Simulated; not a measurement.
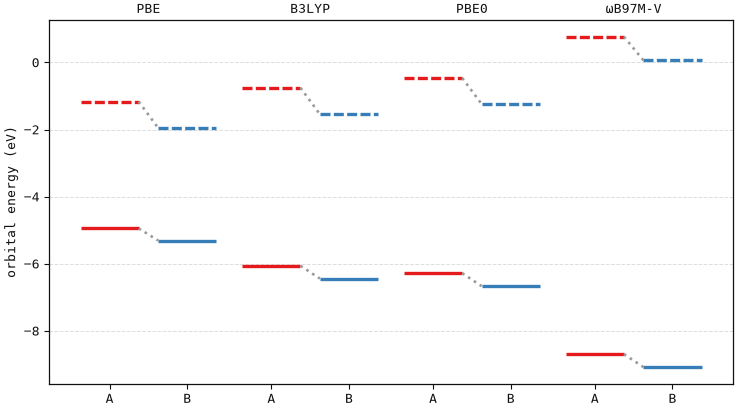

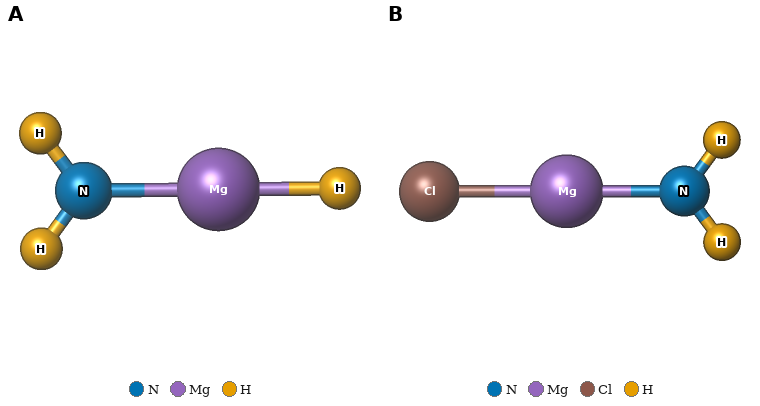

One change: A, MgNH₃ (SMILES [NH2][MgH]), becomes B, MgNH₂Cl (SMILES [NH2][Mg][Cl]). H on Mg is replaced by Cl. HOMO (solid) and LUMO (dashed) computed in def2-TZVPP at PBE0-D4/def2-TZVP geometries, both minima by their frequencies, gas phase. Empty levels above zero depend strongly on the basis.

Q: What does the change do to HOMO and LUMO?

A: PBE: the HOMO falls by 0.36 eV, the LUMO falls by 0.78 eV, and the separation goes from 3.78 to 3.36 eV. B3LYP: the HOMO falls by 0.38 eV, the LUMO falls by 0.79 eV, and the separation goes from 5.31 to 4.90 eV. PBE0: the HOMO falls by 0.39 eV, the LUMO falls by 0.77 eV, and the separation goes from 5.82 to 5.43 eV. ωB97M-V: the HOMO falls by 0.39 eV, the LUMO falls by 0.70 eV, and the separation goes from 9.46 to 9.14 eV.

Q: Do the functionals agree on the effect?

A: They agree on the direction for both levels; the HOMO shift lies between −0.39 and −0.36 eV and the LUMO shift between −0.79 and −0.70 eV, while the separations themselves differ by up to 5.8 eV between functionals.
